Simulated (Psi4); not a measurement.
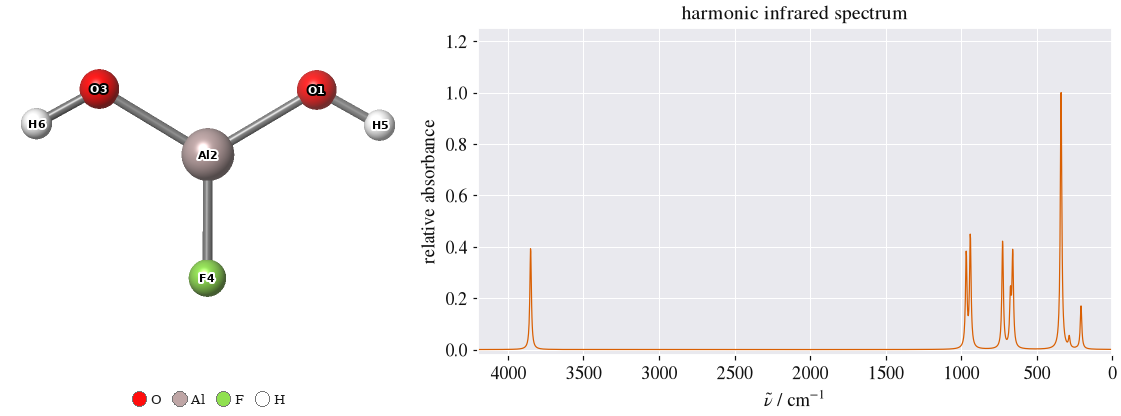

Infrared spectrum of AlH₂O₂F, SMILES [OH][Al]([OH])[F], singlet. Unscaled harmonic wavenumbers and double-harmonic intensities, B3LYP/6-31G(d) in Psi4 1.11, at a geometry relaxed at this level, isolated molecule. Modes within 2 cm⁻¹ of each other count as one line, with their intensities summed. Lorentzian lines of 12 cm⁻¹ full width. Close modes add up in the curve.

### Which lines are the most intense?

338.4 cm⁻¹ (343.9 km/mol), 939.1 cm⁻¹ (149.4 km/mol) and 725.3 cm⁻¹ (143.6 km/mol).

### List the modes.

```tsv
cm⁻¹	km/mol
206.1	57.5
235.5	0.3
282.0	0.2
284.3	14.2
338.4	343.9
658.4	124.1
673.7	66.9
725.3	143.6
939.1	149.4
966.1	124.8
3849.8 (×2)	136.3
```

Note: double-zeta basis.

Cost: the Psi4 run behind this (6 atoms in its input) needed 86 s on one thread of Intel Xeon 6975P-C (Granite Rapids). The host was shared with other jobs.
